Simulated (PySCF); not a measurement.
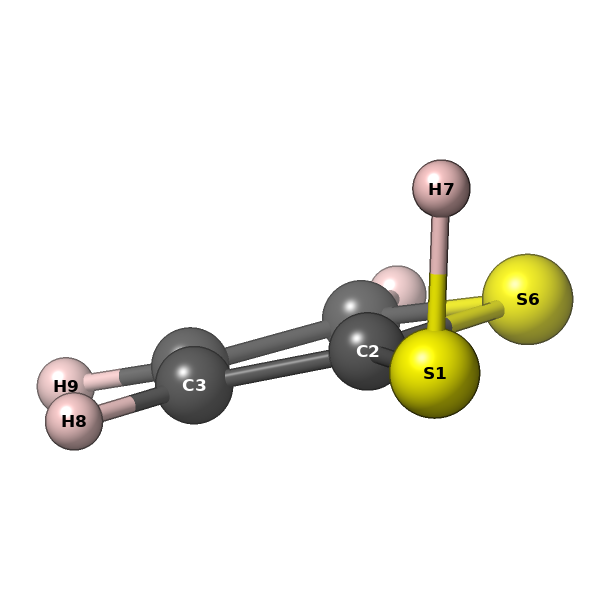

C2 lies behind S1. The molecule seen a little off the S1–C2 bond, S1 in front. Atoms fade into the background with distance from the viewer. Computed geometry: PBE0-D3(BJ)/def2-SVP optimisation. No frequency run is at hand to confirm it as a minimum.

Question: What is the torsion angle H7–S1–C2–S6? The sign is positive where the front bond must turn clockwise to cover the back bond.

Answer: 80°, synclinal (gauche).

The PBE0-D3(BJ)/def2-SVP geometry optimisation behind this (10 atoms in its input) needed 88 s on one thread (processor not recorded).
